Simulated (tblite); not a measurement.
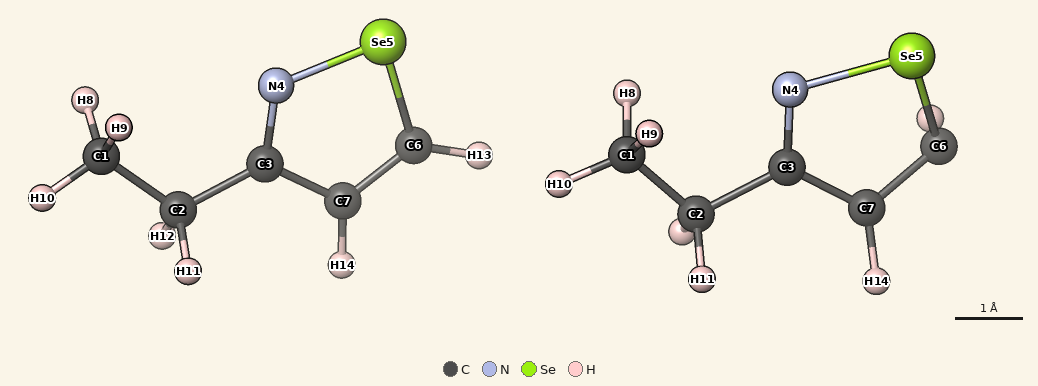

Two geometries of C5H7NSe (charge +1, multiplicity 2), drawn at one scale. One is the start of a relaxation, the other its converged end. Style: ball-and-stick. Shown at a tilt.

Theory: tblite 0.8.0, GFN2-xTB geometry optimisation, gas phase. 

**Which geometry has the lower energy?**

The left one is the relaxed one. Over 70 geometry steps the energy falls by 2.881 eV. H13 moves most after the best rigid fit: 1.35 Å. By element the largest moves are H 1.35 Å, Se 0.38 Å, C 0.35 Å, N 0.12 Å. Near-neighbour distances that change, for instance: N4–Se5 1.889 → 1.742 Å, C6–C7 1.475 → 1.345 Å, Se5–C6 1.976 → 1.891 Å, C2–C3 1.538 → 1.468 Å. Among the angles between lasting bonds that change: C7–C6–H13 113.7° → 128.2°, Se5–C6–C7 94.9° → 109.2°, Se5–C6–H13 110.9° → 122.6°.

Cost: the GFN2-xTB geometry optimisation behind this (14 atoms in its input) took 0.44 s of wall time on one thread of Arm Neoverse V1, with a peak memory of 0.18 GiB. The host was shared, so the time is rough.
